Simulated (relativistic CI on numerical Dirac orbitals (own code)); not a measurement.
# Cf²⁺: relativistic CI calculation

System: Cf²⁺.
Method: Dirac-Coulomb-Breit CI, KLI orbitals optimised for each configuration, model QED (radiative potential, 1s self-energy scaled to tabulated hydrogen-like ionisation energies), multiplet model of core-to-valence dipole absorption (relativistic CI on numerical Dirac orbitals, in-house).

The input:
```
atom Cf  Z=98  charge=2  electrons=96
nucleus A=251  rms_radius_fm=5.8435
hamiltonian dirac-coulomb  breit=on  qed=on  c_scale=1
orbitals kli  potential=per-configuration
slater_scale 1
correlation none
mixing on
configurations
  [Rn] 5f10
  [Kr] 4d9 4f14 5s2 5p6 5d10 5f11 6s2 6p6
end
absorption N4,5 T=10 lorentz=1.8 gauss=0.5
crystal_field free
```

Hardware: 1 CPU thread, shared host.

The program writes its results to a structured record and prints no log; tables and figures of this report are taken from that record.

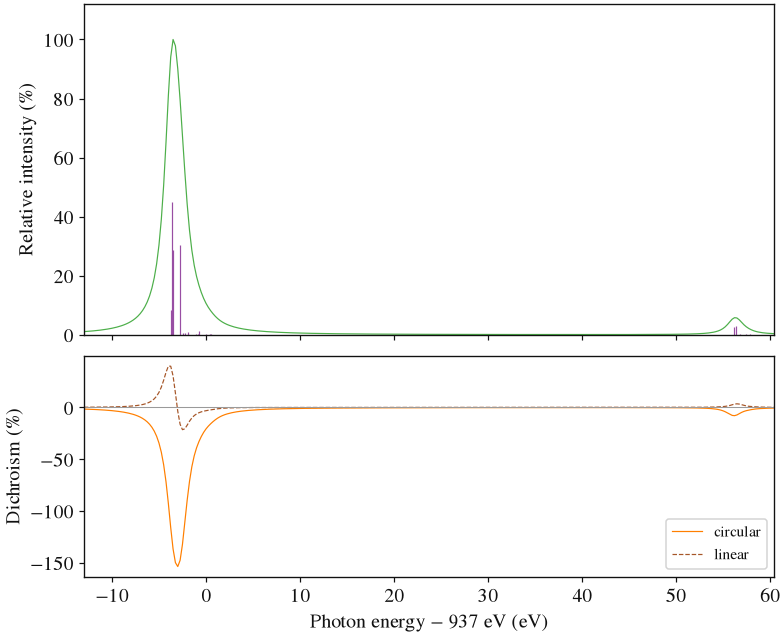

Fig. 1: N₄,₅ X-ray absorption of Cf²⁺, [Rn] 5f¹⁰, in no crystal field (free ion). Sticks are the strongest transitions, on a scale of their own. Multiplet model: relativistic Dirac–Coulomb–Breit theory, one configuration a step, Slater integrals scaled by 1, 10 K, Voigt broadening (Lorentzian 1.8 eV, Gaussian 0.5 eV full widths), computed with a radial Dirac CI code. Dichroism is for the ground state at zero temperature, magnetised by a magnetic field of 10 T along z (linear: z less the mean of x and y). The main maxima lie at 933.6 eV (100), heights in % of the largest; the centroid is at 936.7 eV. The lower edge holds 0.95 of the intensity (branching ratio, edges parted at 966 eV), and the core spin-orbit splitting of the orbitals is 60.1 eV. The ground state has S = 1.84. The circular dichroism (Δm = −1 less Δm = +1) is largest at 934.0 eV, −154 % of the isotropic maximum; its integrals over the lower and upper edge are −0.489 and −0.022 of the sum over the three polarisations. The magnetised ground state has ⟨Lz⟩ = −6.20 and ⟨Sz⟩ = −1.80.

Key numbers:

| quantity | value |
| --- | --- |
| outcome | converged |
| CPU time | 70 s |

Remarks:

Limits: free-ion energies, so absolute edge positions are off by a few eV from solids.
